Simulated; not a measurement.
**SiNH6OF: molecular dynamics (part 1 of 3)**

SiNH6OF, computed with RHF/cc-pVDZ.

It belongs to a series of runs on one base structure; here: dynamics from the highest image of the converged band. Figures and captions count atoms from 1; the log counts them from 0 in places.

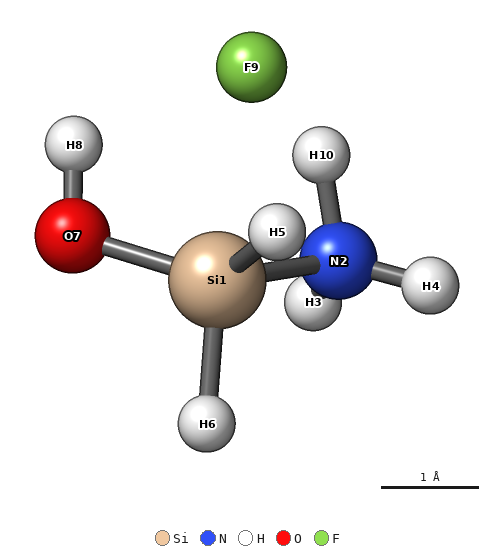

**Figure 1.** The structure as given in the input (ball-and-stick view, seen at a tilt; atoms are numbered from 1 in the order of the input).

**Input file**
```yaml
crystal:
  periodic: [false, false, false]
  atoms:
    - { symbol: Si, position_ang: [-0.084877, -0.018274, 0.121083] }
    - { symbol: "N", position_ang: [0.16852, -0.109212, 1.976393] }
    - { symbol: H, position_ang: [-0.680755, -0.127277, 2.518297] }
    - { symbol: H, position_ang: [0.795838, 0.573796, 2.370113] }
    - { symbol: H, position_ang: [1.227106, 0.203374, -0.497665] }
    - { symbol: H, position_ang: [-0.880389, 1.230559, -0.020065] }
    - { symbol: O, position_ang: [-1.128384, -1.193425, -0.370606] }
    - { symbol: H, position_ang: [-0.712538, -2.040859, -0.237772] }
    - { symbol: F, position_ang: [0.970823, -1.954429, 0.84517] }
    - { symbol: H, position_ang: [0.636156, -1.100454, 1.834052] }
basis:
  gaussian: { orbitals: cc-pVDZ }
hamiltonian:
  xc: hf
md:
  timestep: 0.5
  n_steps: 200
  ensemble: nve
  temperature: 100.0
  initial_velocities: maxwell_boltzmann
  seed: 10509
```

Command:
```bash
dft run input.yaml --threads 1 --pin off --max-ram 2048MiB --backend cpu --events-out ev --progress --plain --runs-dir out
```

**What the program printed**
```
Engine: dft, aarch64-unknown-linux-gnu
Functional definition: HF
  exchange = exact_x
  correlation = 0
959 factors; integrals over basis functions are off by at most 4.7e-4 eV
mean field evaluation 1: about -14179.4548 eV, gradient 4.4e1 eV
mean field evaluation 2: about -14179.5296 eV, gradient 4.4e1 eV
mean field evaluation 4: about -14183.3006 eV, gradient 2.9e0 eV
mean field evaluation 8: about -14183.3395 eV, gradient 8.9e-2 eV
mean field -14183.33955428 eV, -521.2281148068 hartree, gradient 5.2e-5 eV, S^2 0.000000; 0 other end points of the search recorded, 0 dependent functions left out
the calculation of the forces begins
reference -14183.33955428 eV, -521.2281148068 hartree; 22, 22 occupied and 68, 68 virtual orbitals, 959 factors
md step     0: t =     0.00 fs  T =   100.0 K  F+E_penalty+E_count = -14183.33955428 eV  E_kin = 0.103408 eV  conserved = -14183.23614628 eV  (35 SCF iters)
these checks for a lower state are left out or cut short: starts, cluster_reference, orbital_swaps, neighbouring_geometries, increment
959 factors; integrals over basis functions are off by at most 4.7e-4 eV
mean field evaluation 16: about -14183.3378 eV, gradient 7.3e-4 eV
mean field -14183.33776057 eV, -521.2280488892 hartree, gradient 4.7e-6 eV, S^2 0.000000; 0 other end points of the search recorded, 0 dependent functions left out
the calculation of the forces begins
reference -14183.33776057 eV, -521.2280488892 hartree; 22, 22 occupied and 68, 68 virtual orbitals, 959 factors
md step     1: t =     0.50 fs  T =    98.3 K  F+E_penalty+E_count = -14183.33776057 eV  E_kin = 0.101638 eV  conserved = -14183.23612230 eV  (37 SCF iters)
[... from here on the SCF iterations and repeated set-up lines of each step are left out, up to the last step ...]
md step     2: t =     1.00 fs  T =    93.5 K  F+E_penalty+E_count = -14183.33277155 eV  E_kin = 0.096717 eV  conserved = -14183.23605458 eV  (37 SCF iters)
md step     3: t =     1.50 fs  T =    86.7 K  F+E_penalty+E_count = -14183.32565472 eV  E_kin = 0.089688 eV  conserved = -14183.23596632 eV  (37 SCF iters)
md step     4: t =     2.00 fs  T =    79.2 K  F+E_penalty+E_count = -14183.31779809 eV  E_kin = 0.081913 eV  conserved = -14183.23588558 eV  (37 SCF iters)
md step     5: t =     2.50 fs  T =    72.2 K  F+E_penalty+E_count = -14183.31047233 eV  E_kin = 0.074638 eV  conserved = -14183.23583462 eV  (37 SCF iters)
md step     6: t =     3.00 fs  T =    66.4 K  F+E_penalty+E_count = -14183.30448130 eV  E_kin = 0.068658 eV  conserved = -14183.23582285 eV  (37 SCF iters)
md step     7: t =     3.50 fs  T =    62.1 K  F+E_penalty+E_count = -14183.30001604 eV  E_kin = 0.064172 eV  conserved = -14183.23584447 eV  (37 SCF iters)
md step     8: t =     4.00 fs  T =    58.9 K  F+E_penalty+E_count = -14183.29674714 eV  E_kin = 0.060865 eV  conserved = -14183.23588196 eV  (37 SCF iters)
md step     9: t =     4.50 fs  T =    56.3 K  F+E_penalty+E_count = -14183.29409777 eV  E_kin = 0.058183 eV  conserved = -14183.23591463 eV  (37 SCF iters)
md step    10: t =     5.00 fs  T =    53.8 K  F+E_penalty+E_count = -14183.29156196 eV  E_kin = 0.055633 eV  conserved = -14183.23592897 eV  (38 SCF iters)
md step    11: t =     5.50 fs  T =    51.2 K  F+E_penalty+E_count = -14183.28891052 eV  E_kin = 0.052985 eV  conserved = -14183.23592534 eV  (37 SCF iters)
md step    12: t =     6.00 fs  T =    48.6 K  F+E_penalty+E_count = -14183.28618542 eV  E_kin = 0.050269 eV  conserved = -14183.23591595 eV  (37 SCF iters)
md step    13: t =     6.50 fs  T =    46.0 K  F+E_penalty+E_count = -14183.28351197 eV  E_kin = 0.047596 eV  conserved = -14183.23591587 eV  (37 SCF iters)
md step    14: t =     7.00 fs  T =    43.5 K  F+E_penalty+E_count = -14183.28087431 eV  E_kin = 0.044944 eV  conserved = -14183.23593069 eV  (37 SCF iters)
md step    15: t =     7.50 fs  T =    40.7 K  F+E_penalty+E_count = -14183.27803177 eV  E_kin = 0.042080 eV  conserved = -14183.23595218 eV  (38 SCF iters)
md step    16: t =     8.00 fs  T =    37.4 K  F+E_penalty+E_count = -14183.27464946 eV  E_kin = 0.038687 eV  conserved = -14183.23596266 eV  (38 SCF iters)
md step    17: t =     8.50 fs  T =    33.5 K  F+E_penalty+E_count = -14183.27056699 eV  E_kin = 0.034620 eV  conserved = -14183.23594717 eV  (38 SCF iters)
md step    18: t =     9.00 fs  T =    29.1 K  F+E_penalty+E_count = -14183.26602709 eV  E_kin = 0.030124 eV  conserved = -14183.23590327 eV  (37 SCF iters)
md step    19: t =     9.50 fs  T =    25.0 K  F+E_penalty+E_count = -14183.26171371 eV  E_kin = 0.025871 eV  conserved = -14183.23584311 eV  (37 SCF iters)
md step    20: t =    10.00 fs  T =    22.0 K  F+E_penalty+E_count = -14183.25856396 eV  E_kin = 0.022776 eV  conserved = -14183.23578791 eV  (38 SCF iters)
md step    21: t =    10.50 fs  T =    21.0 K  F+E_penalty+E_count = -14183.25743827 eV  E_kin = 0.021680 eV  conserved = -14183.23575848 eV  (25 SCF iters)
md step    22: t =    11.00 fs  T =    22.3 K  F+E_penalty+E_count = -14183.25879485 eV  E_kin = 0.023028 eV  conserved = -14183.23576682 eV  (26 SCF iters)
md step    23: t =    11.50 fs  T =    25.8 K  F+E_penalty+E_count = -14183.26250093 eV  E_kin = 0.026689 eV  conserved = -14183.23581179 eV  (26 SCF iters)
md step    24: t =    12.00 fs  T =    30.9 K  F+E_penalty+E_count = -14183.26785060 eV  E_kin = 0.031971 eV  conserved = -14183.23587988 eV  (26 SCF iters)
md step    25: t =    12.50 fs  T =    36.6 K  F+E_penalty+E_count = -14183.27377815 eV  E_kin = 0.037828 eV  conserved = -14183.23595033 eV  (26 SCF iters)
md step    26: t =    13.00 fs  T =    41.8 K  F+E_penalty+E_count = -14183.27918442 eV  E_kin = 0.043181 eV  conserved = -14183.23600293 eV  (27 SCF iters)
md step    27: t =    13.50 fs  T =    45.7 K  F+E_penalty+E_count = -14183.28325374 eV  E_kin = 0.047228 eV  conserved = -14183.23602538 eV  (27 SCF iters)
md step    28: t =    14.00 fs  T =    48.0 K  F+E_penalty+E_count = -14183.28564554 eV  E_kin = 0.049628 eV  conserved = -14183.23601745 eV  (25 SCF iters)
md step    29: t =    14.50 fs  T =    48.8 K  F+E_penalty+E_count = -14183.28649885 eV  E_kin = 0.050510 eV  conserved = -14183.23598897 eV  (26 SCF iters)
md step    30: t =    15.00 fs  T =    48.7 K  F+E_penalty+E_count = -14183.28627439 eV  E_kin = 0.050320 eV  conserved = -14183.23595460 eV  (26 SCF iters)
md step    31: t =    15.50 fs  T =    48.0 K  F+E_penalty+E_count = -14183.28552738 eV  E_kin = 0.049602 eV  conserved = -14183.23592580 eV  (27 SCF iters)
md step    32: t =    16.00 fs  T =    47.2 K  F+E_penalty+E_count = -14183.28472871 eV  E_kin = 0.048823 eV  conserved = -14183.23590606 eV  (37 SCF iters)
md step    33: t =    16.50 fs  T =    46.7 K  F+E_penalty+E_count = -14183.28420680 eV  E_kin = 0.048315 eV  conserved = -14183.23589207 eV  (37 SCF iters)
md step    34: t =    17.00 fs  T =    46.7 K  F+E_penalty+E_count = -14183.28419461 eV  E_kin = 0.048316 eV  conserved = -14183.23587908 eV  (37 SCF iters)
md step    35: t =    17.50 fs  T =    47.4 K  F+E_penalty+E_count = -14183.28490040 eV  E_kin = 0.049034 eV  conserved = -14183.23586667 eV  (37 SCF iters)
md step    36: t =    18.00 fs  T =    49.0 K  F+E_penalty+E_count = -14183.28651527 eV  E_kin = 0.050655 eV  conserved = -14183.23586024 eV  (37 SCF iters)
md step    37: t =    18.50 fs  T =    51.5 K  F+E_penalty+E_count = -14183.28913182 eV  E_kin = 0.053264 eV  conserved = -14183.23586787 eV  (37 SCF iters)
md step    38: t =    19.00 fs  T =    54.9 K  F+E_penalty+E_count = -14183.29262261 eV  E_kin = 0.056728 eV  conserved = -14183.23589455 eV  (38 SCF iters)
md step    39: t =    19.50 fs  T =    58.6 K  F+E_penalty+E_count = -14183.29656461 eV  E_kin = 0.060627 eV  conserved = -14183.23593777 eV  (38 SCF iters)
md step    40: t =    20.00 fs  T =    62.2 K  F+E_penalty+E_count = -14183.30027670 eV  E_kin = 0.064289 eV  conserved = -14183.23598736 eV  (38 SCF iters)
md step    41: t =    20.50 fs  T =    64.7 K  F+E_penalty+E_count = -14183.30297826 eV  E_kin = 0.066950 eV  conserved = -14183.23602855 eV  (38 SCF iters)
md step    42: t =    21.00 fs  T =    65.7 K  F+E_penalty+E_count = -14183.30401919 eV  E_kin = 0.067972 eV  conserved = -14183.23604740 eV  (36 SCF iters)
md step    43: t =    21.50 fs  T =    64.9 K  F+E_penalty+E_count = -14183.30309714 eV  E_kin = 0.067061 eV  conserved = -14183.23603651 eV  (37 SCF iters)
md step    44: t =    22.00 fs  T =    62.3 K  F+E_penalty+E_count = -14183.30037965 eV  E_kin = 0.064383 eV  conserved = -14183.23599675 eV  (37 SCF iters)
md step    45: t =    22.50 fs  T =    58.6 K  F+E_penalty+E_count = -14183.29649062 eV  E_kin = 0.060553 eV  conserved = -14183.23593754 eV  (37 SCF iters)
md step    46: t =    23.00 fs  T =    54.6 K  F+E_penalty+E_count = -14183.29236393 eV  E_kin = 0.056490 eV  conserved = -14183.23587346 eV  (37 SCF iters)
md step    47: t =    23.50 fs  T =    51.4 K  F+E_penalty+E_count = -14183.28901212 eV  E_kin = 0.053192 eV  conserved = -14183.23582030 eV  (38 SCF iters)
md step    48: t =    24.00 fs  T =    49.8 K  F+E_penalty+E_count = -14183.28727546 eV  E_kin = 0.051484 eV  conserved = -14183.23579097 eV  (38 SCF iters)
md step    49: t =    24.50 fs  T =    50.1 K  F+E_penalty+E_count = -14183.28761914 eV  E_kin = 0.051827 eV  conserved = -14183.23579173 eV  (37 SCF iters)
md step    50: t =    25.00 fs  T =    52.4 K  F+E_penalty+E_count = -14183.29003467 eV  E_kin = 0.054214 eV  conserved = -14183.23582077 eV  (37 SCF iters)
md step    51: t =    25.50 fs  T =    56.3 K  F+E_penalty+E_count = -14183.29406862 eV  E_kin = 0.058199 eV  conserved = -14183.23586952 eV  (36 SCF iters)
md step    52: t =    26.00 fs  T =    61.0 K  F+E_penalty+E_count = -14183.29895701 eV  E_kin = 0.063030 eV  conserved = -14183.23592655 eV  (37 SCF iters)
md step    53: t =    26.50 fs  T =    65.6 K  F+E_penalty+E_count = -14183.30380655 eV  E_kin = 0.067825 eV  conserved = -14183.23598131 eV  (37 SCF iters)
md step    54: t =    27.00 fs  T =    69.4 K  F+E_penalty+E_count = -14183.30776451 eV  E_kin = 0.071739 eV  conserved = -14183.23602569 eV  (37 SCF iters)
md step    55: t =    27.50 fs  T =    71.7 K  F+E_penalty+E_count = -14183.31015069 eV  E_kin = 0.074097 eV  conserved = -14183.23605332 eV  (37 SCF iters)
md step    56: t =    28.00 fs  T =    72.0 K  F+E_penalty+E_count = -14183.31055956 eV  E_kin = 0.074501 eV  conserved = -14183.23605886 eV  (37 SCF iters)
md step    57: t =    28.50 fs  T =    70.5 K  F+E_penalty+E_count = -14183.30894157 eV  E_kin = 0.072903 eV  conserved = -14183.23603868 eV  (37 SCF iters)
md step    58: t =    29.00 fs  T =    67.4 K  F+E_penalty+E_count = -14183.30564708 eV  E_kin = 0.069652 eV  conserved = -14183.23599498 eV  (38 SCF iters)
md step    59: t =    29.50 fs  T =    63.3 K  F+E_penalty+E_count = -14183.30138293 eV  E_kin = 0.065445 eV  conserved = -14183.23593826 eV  (38 SCF iters)
md step    60: t =    30.00 fs  T =    59.1 K  F+E_penalty+E_count = -14183.29704624 eV  E_kin = 0.061161 eV  conserved = -14183.23588559 eV  (37 SCF iters)
md step    61: t =    30.50 fs  T =    55.7 K  F+E_penalty+E_count = -14183.29346140 eV  E_kin = 0.057607 eV  conserved = -14183.23585422 eV  (37 SCF iters)
md step    62: t =    31.00 fs  T =    53.4 K  F+E_penalty+E_count = -14183.29111981 eV  E_kin = 0.055267 eV  conserved = -14183.23585300 eV  (60 SCF iters)
md step    63: t =    31.50 fs  T =    52.4 K  F+E_penalty+E_count = -14183.29004646 eV  E_kin = 0.054168 eV  conserved = -14183.23587835 eV  (37 SCF iters)
md step    64: t =    32.00 fs  T =    52.2 K  F+E_penalty+E_count = -14183.28985187 eV  E_kin = 0.053934 eV  conserved = -14183.23591753 eV  (38 SCF iters)
md step    65: t =    32.50 fs  T =    52.2 K  F+E_penalty+E_count = -14183.28992097 eV  E_kin = 0.053964 eV  conserved = -14183.23595694 eV  (38 SCF iters)
md step    66: t =    33.00 fs  T =    51.9 K  F+E_penalty+E_count = -14183.28962382 eV  E_kin = 0.053637 eV  conserved = -14183.23598715 eV  (36 SCF iters)
md step    67: t =    33.50 fs  T =    50.7 K  F+E_penalty+E_count = -14183.28846506 eV  E_kin = 0.052461 eV  conserved = -14183.23600376 eV  (36 SCF iters)
md step    68: t =    34.00 fs  T =    48.5 K  F+E_penalty+E_count = -14183.28616024 eV  E_kin = 0.050156 eV  conserved = -14183.23600445 eV  (37 SCF iters)
md step    69: t =    34.50 fs  T =    45.1 K  F+E_penalty+E_count = -14183.28267491 eV  E_kin = 0.046687 eV  conserved = -14183.23598831 eV  (37 SCF iters)
md step    70: t =    35.00 fs  T =    40.9 K  F+E_penalty+E_count = -14183.27824290 eV  E_kin = 0.042286 eV  conserved = -14183.23595651 eV  (37 SCF iters)
md step    71: t =    35.50 fs  T =    36.2 K  F+E_penalty+E_count = -14183.27334989 eV  E_kin = 0.037436 eV  conserved = -14183.23591353 eV  (37 SCF iters)
md step    72: t =    36.00 fs  T =    31.7 K  F+E_penalty+E_count = -14183.26866208 eV  E_kin = 0.032795 eV  conserved = -14183.23586721 eV  (37 SCF iters)
md step    73: t =    36.50 fs  T =    28.1 K  F+E_penalty+E_count = -14183.26490313 eV  E_kin = 0.029076 eV  conserved = -14183.23582674 eV  (37 SCF iters)
md step    74: t =    37.00 fs  T =    26.0 K  F+E_penalty+E_count = -14183.26270931 eV  E_kin = 0.026909 eV  conserved = -14183.23580053 eV  (38 SCF iters)
md step    75: t =    37.50 fs  T =    25.8 K  F+E_penalty+E_count = -14183.26249357 eV  E_kin = 0.026698 eV  conserved = -14183.23579522 eV  (37 SCF iters)
md step    76: t =    38.00 fs  T =    27.6 K  F+E_penalty+E_count = -14183.26433825 eV  E_kin = 0.028524 eV  conserved = -14183.23581469 eV  (36 SCF iters)
md step    77: t =    38.50 fs  T =    31.0 K  F+E_penalty+E_count = -14183.26793479 eV  E_kin = 0.032077 eV  conserved = -14183.23585805 eV  (37 SCF iters)
md step    78: t =    39.00 fs  T =    35.5 K  F+E_penalty+E_count = -14183.27260331 eV  E_kin = 0.036686 eV  conserved = -14183.23591694 eV  (37 SCF iters)
md step    79: t =    39.50 fs  T =    40.1 K  F+E_penalty+E_count = -14183.27743012 eV  E_kin = 0.041455 eV  conserved = -14183.23597499 eV  (37 SCF iters)
md step    80: t =    40.00 fs  T =    44.0 K  F+E_penalty+E_count = -14183.28152613 eV  E_kin = 0.045514 eV  conserved = -14183.23601221 eV  (37 SCF iters)
md step    81: t =    40.50 fs  T =    46.7 K  F+E_penalty+E_count = -14183.28433460 eV  E_kin = 0.048321 eV  conserved = -14183.23601389 eV  (37 SCF iters)
md step    82: t =    41.00 fs  T =    48.2 K  F+E_penalty+E_count = -14183.28585272 eV  E_kin = 0.049874 eV  conserved = -14183.23597910 eV  (37 SCF iters)
md step    83: t =    41.50 fs  T =    49.0 K  F+E_penalty+E_count = -14183.28663990 eV  E_kin = 0.050717 eV  conserved = -14183.23592291 eV  (38 SCF iters)
md step    84: t =    42.00 fs  T =    50.0 K  F+E_penalty+E_count = -14183.28758309 eV  E_kin = 0.051713 eV  conserved = -14183.23586960 eV  (36 SCF iters)
md step    85: t =    42.50 fs  T =    51.9 K  F+E_penalty+E_count = -14183.28952012 eV  E_kin = 0.053679 eV  conserved = -14183.23584116 eV  (37 SCF iters)
md step    86: t =    43.00 fs  T =    55.2 K  F+E_penalty+E_count = -14183.29289730 eV  E_kin = 0.057049 eV  conserved = -14183.23584800 eV  (36 SCF iters)
md step    87: t =    43.50 fs  T =    59.7 K  F+E_penalty+E_count = -14183.29760981 eV  E_kin = 0.061725 eV  conserved = -14183.23588502 eV  (38 SCF iters)
md step    88: t =    44.00 fs  T =    64.9 K  F+E_penalty+E_count = -14183.30307623 eV  E_kin = 0.067140 eV  conserved = -14183.23593656 eV  (37 SCF iters)
md step    89: t =    44.50 fs  T =    70.1 K  F+E_penalty+E_count = -14183.30848349 eV  E_kin = 0.072500 eV  conserved = -14183.23598356 eV  (37 SCF iters)
md step    90: t =    45.00 fs  T =    74.5 K  F+E_penalty+E_count = -14183.31308429 eV  E_kin = 0.077073 eV  conserved = -14183.23601144 eV  (36 SCF iters)
md step    91: t =    45.50 fs  T =    77.8 K  F+E_penalty+E_count = -14183.31642712 eV  E_kin = 0.080412 eV  conserved = -14183.23601472 eV  (37 SCF iters)
md step    92: t =    46.00 fs  T =    79.7 K  F+E_penalty+E_count = -14183.31844483 eV  E_kin = 0.082447 eV  conserved = -14183.23599781 eV  (38 SCF iters)
md step    93: t =    46.50 fs  T =    80.7 K  F+E_penalty+E_count = -14183.31938886 eV  E_kin = 0.083417 eV  conserved = -14183.23597181 eV  (37 SCF iters)
md step    94: t =    47.00 fs  T =    81.0 K  F+E_penalty+E_count = -14183.31965828 eV  E_kin = 0.083710 eV  conserved = -14183.23594875 eV  (37 SCF iters)
md step    95: t =    47.50 fs  T =    80.9 K  F+E_penalty+E_count = -14183.31961463 eV  E_kin = 0.083679 eV  conserved = -14183.23593545 eV  (59 SCF iters)
md step    96: t =    48.00 fs  T =    80.8 K  F+E_penalty+E_count = -14183.31947568 eV  E_kin = 0.083545 eV  conserved = -14183.23593070 eV  (37 SCF iters)
md step    97: t =    48.50 fs  T =    80.7 K  F+E_penalty+E_count = -14183.31933033 eV  E_kin = 0.083402 eV  conserved = -14183.23592791 eV  (37 SCF iters)
md step    98: t =    49.00 fs  T =    80.6 K  F+E_penalty+E_count = -14183.31923548 eV  E_kin = 0.083314 eV  conserved = -14183.23592127 eV  (37 SCF iters)
md step    99: t =    49.50 fs  T =    80.6 K  F+E_penalty+E_count = -14183.31930088 eV  E_kin = 0.083389 eV  conserved = -14183.23591220 eV  (37 SCF iters)
md step   100: t =    50.00 fs  T =    81.0 K  F+E_penalty+E_count = -14183.31967308 eV  E_kin = 0.083765 eV  conserved = -14183.23590849 eV  (37 SCF iters)
md step   101: t =    50.50 fs  T =    81.7 K  F+E_penalty+E_count = -14183.32041673 eV  E_kin = 0.084497 eV  conserved = -14183.23591970 eV  (38 SCF iters)
md step   102: t =    51.00 fs  T =    82.6 K  F+E_penalty+E_count = -14183.32137911 eV  E_kin = 0.085432 eV  conserved = -14183.23594722 eV  (37 SCF iters)
md step   103: t =    51.50 fs  T =    83.4 K  F+E_penalty+E_count = -14183.32217626 eV  E_kin = 0.086197 eV  conserved = -14183.23597885 eV  (36 SCF iters)
md step   104: t =    52.00 fs  T =    83.5 K  F+E_penalty+E_count = -14183.32238090 eV  E_kin = 0.086389 eV  conserved = -14183.23599219 eV  (36 SCF iters)
md step   105: t =    52.50 fs  T =    83.1 K  F+E_penalty+E_count = -14183.32185632 eV  E_kin = 0.085889 eV  conserved = -14183.23596758 eV  (38 SCF iters)
```

Run time: the run behind this (10 atoms in its input) needed 5.9 min of wall time on one thread of Arm Neoverse V1, with a peak memory of 0.16 GiB. The host was shared, and the program was a development build.
